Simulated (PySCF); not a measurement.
# C₄H₅ClO₂Si (SMILES O=C=C(C=O)[SiH2]CCl): what the fields show

Input

```
{"job": {"kind": "nmr", "xc": "PBE0", "basis": "pcSseg-1"}, "charge": 0, "multiplicity": 1}
O     -0.392115     2.305209    -1.657446
C     -0.703915     1.356640    -1.075598
C     -0.977340     0.296420    -0.381979
C     -2.217802    -0.397520    -0.212859
O     -2.275709    -1.392905     0.477780
Si     0.285078    -0.713685     0.635068
C      1.968892     0.174992     0.434135
Cl     2.374187     0.218230    -1.305032
H     -3.103788     0.002091    -0.726813
H     -0.101951    -0.656013     2.042511
H      0.390720    -2.038822     0.039132
H      1.975409     1.204554     0.783222
H      2.773946    -0.358703     0.930152
```

Command:

```sh
OMP_NUM_THREADS=1 python probes_run.py task.json out
```

Geometry: GFN2-xTB.

Computed with PBE0/pcSseg-1, SCF density, gas phase, non-relativistic (PySCF).

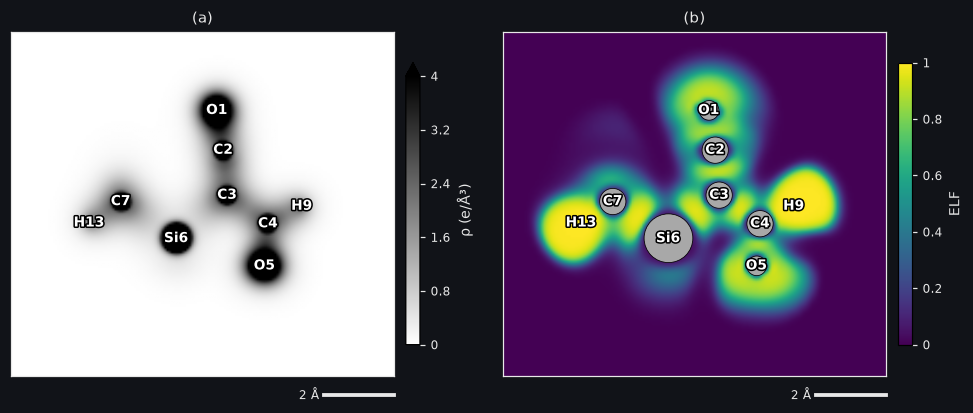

Figure 1. (a) electron density; (b) electron localisation function on the plane of atoms C3, Si6 and C7. Grey discs cover the atomic cores in the ELF map.

Describe what can be read from this map.

- The section cuts through O, C, Si and H sites.
- C–O (1.16 Å): ρ at the midpoint is about 3.7 e/Å³; the ELF peaks at about 0.85 between the atoms (a multiple bond).
- C–C (1.30 Å): ρ at the midpoint is about 2.3 e/Å³; the ELF peaks at about 0.90 between the atoms (a multiple bond).
- C–Si (1.91 Å): ρ is about 0.83 e/Å³ halfway; the ELF peaks at about 0.95 between the atoms: a shared electron pair.
- C–H (1.09 Å): ρ at the midpoint is about 2 e/Å³; the ELF climbs to about 1 towards the hydrogen, as it does in any bond to H (an ordinary covalent bond to hydrogen).
- C–O (1.21 Å): ρ at the midpoint is about 3.3 e/Å³; the ELF peaks at about 0.85 between the atoms; a short, multiple covalent bond.
- The ELF also peaks beside O5 and O1, away from the bonds: lone-pair regions.

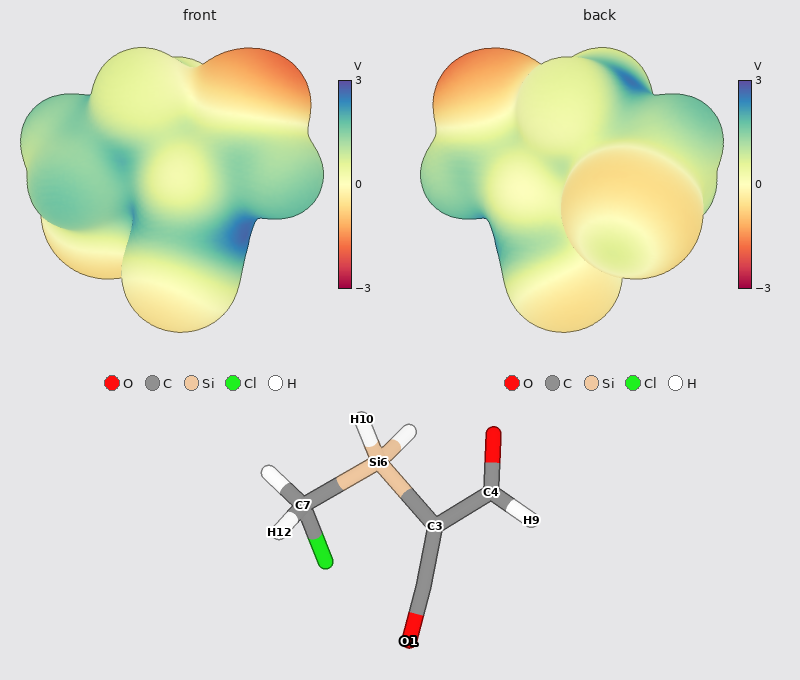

Figure 2. The molecular electrostatic potential painted on the density surface at 0.004 e/bohr³, seen from the front and from behind; the colour scale runs from red (negative) to blue (positive). The bare structure is drawn below in the same view.

Describe the electrostatic potential map.

The most negative region (about −1.7 V) lies over O5, the most positive (about +2.6 V) over C2 and Si6. Cl8 shows a σ-hole: about +0.6 V at the tip opposite its bond, against about −0.3 V on its flanks. O5 is a likely acceptor of a hydrogen bond.

How polar is the molecule by this calculation?

Its dipole moment is 1.54 D.

Cost: the PBE0/pcSseg-1 NMR shielding run behind this (13 atoms in its input) took 58 s (wall time) on one thread of Arm Neoverse N1, with a peak memory of 0.8 GiB. The host was shared with other jobs.
